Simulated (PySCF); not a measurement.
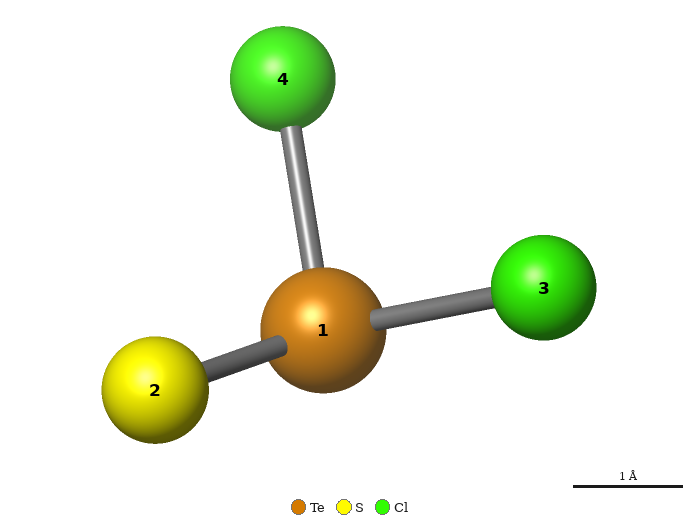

Orthographic view with a scale bar. The computed structure is the end point of a PBE0/def2-SVP with core potentials optimisation.

Write Cartesian coordinates in Å in the frame of the picture: x to the right, y up, z towards the viewer, origin at the mean of the atomic positions.

```xyz
4
TeSCl2
Te  -0.03  -0.54  -0.54
S   -1.57  -1.09   0.94
Cl   2.00  -0.15   0.70
Cl  -0.40   1.77  -1.10
```

The calculation behind this (4 atoms in its input) needed 17 s (wall time) on 4 threads (processor not recorded).
